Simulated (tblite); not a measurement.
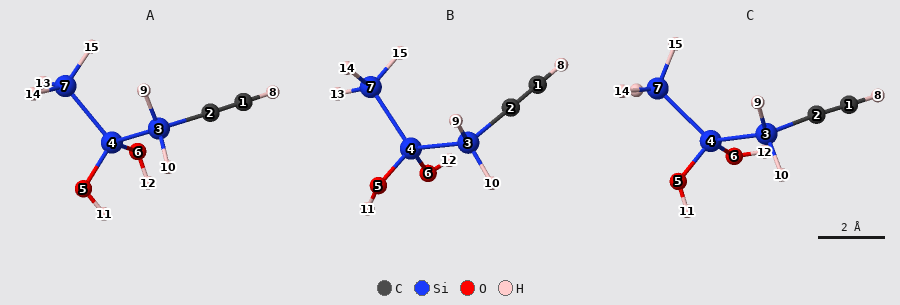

3 geometries from one relaxation of C$_{2}$H$_{8}$O$_{2}$Si$_{3}$, in shuffled order. The picture is a ball-and-stick view, seen at a tilt.

The calculation used tblite, GFN2-xTB geometry optimisation, gas phase. 

Q: Put them in the order of the run, from the start to the converged end.

A: A, C, B. They are steps 0, 86, 258, at +18.3 kcal/mol, +1.70 kcal/mol relative to the last. Over 258 geometry steps the energy falls by 18.3 kcal/mol. The largest move after the best rigid fit is that of H9, 1.17 Å. Largest moves by element: H 1.17 Å, O 0.81 Å, C 0.58 Å, Si 0.53 Å. Near-neighbour distances that change, for instance: Si3–Si4 2.227 → 2.321 Å, Si4–O5 1.715 → 1.636 Å, Si4–O6 1.703 → 1.653 Å, O5–H11 0.998 → 0.953 Å. Among the angles between lasting bonds that change: Si3–Si4–Si7 106.5° → 120.4°, Si4–O5–H11 106.2° → 119.5°, Si4–O6–H12 108.3° → 121.1°. Among other motions, groups turn about Si4–O6 by about 140°, Si4–O5 by about 65°, Si3–Si4 by about 40°.

The GFN2-xTB geometry optimisation behind this (15 atoms in its input) needed 3.6 s (wall time) on one thread of Arm Neoverse N1, with a peak memory of 0.18 GiB. The host was shared with other jobs, which can slow a run.
